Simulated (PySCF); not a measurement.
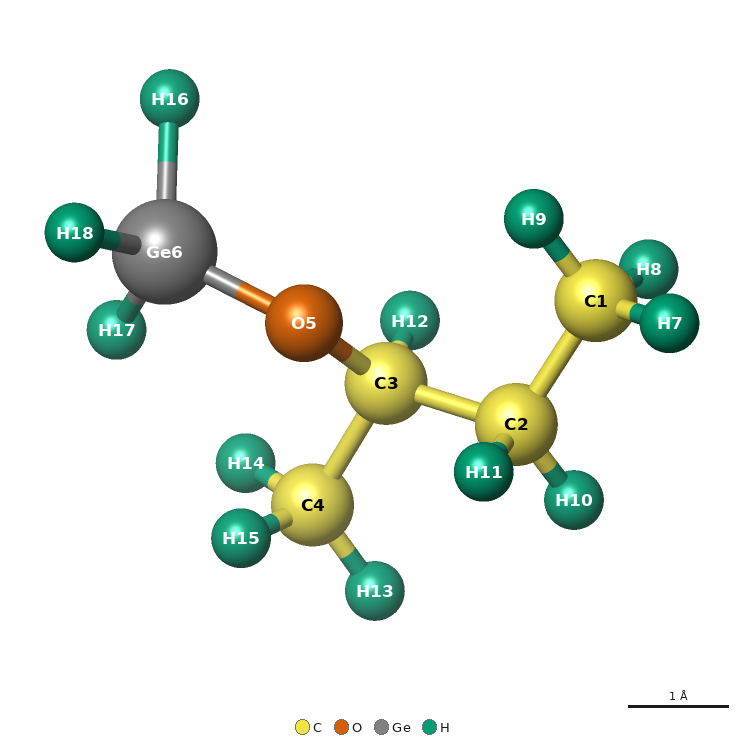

Numbered structure. Geometry: a frame of a GFN2-xTB molecular-dynamics simulation, not a minimum.

Estimate the angles C1–C2–H10, C1–C2–H11, C2–C1–H7, C2–C1–H9, C2–C3–C4, C2–C3–O5, C2–C3–H12, C3–C2–H11, C3–C4–H13, C3–C4–H15, C3–O5–Ge6, O5–C3–H12.

```json
{"angle": "C1–C2–H10", "degrees": "114.0"}
{"angle": "C1–C2–H11", "degrees": "107.3"}
{"angle": "C2–C1–H7", "degrees": "110.8"}
{"angle": "C2–C1–H9", "degrees": "113.4"}
{"angle": "C2–C3–C4", "degrees": "112.3"}
{"angle": "C2–C3–O5", "degrees": "105.4"}
{"angle": "C2–C3–H12", "degrees": "109.9"}
{"angle": "C3–C2–H11", "degrees": "105.8"}
{"angle": "C3–C4–H13", "degrees": "117.2"}
{"angle": "C3–C4–H15", "degrees": "107.3"}
{"angle": "C3–O5–Ge6", "degrees": "117.1"}
{"angle": "O5–C3–H12", "degrees": "115.2"}
```

Cost: the PBE0/pcSseg-1 NMR shielding run behind this (18 atoms in its input) took 74 s (wall time) on one thread (processor not recorded).
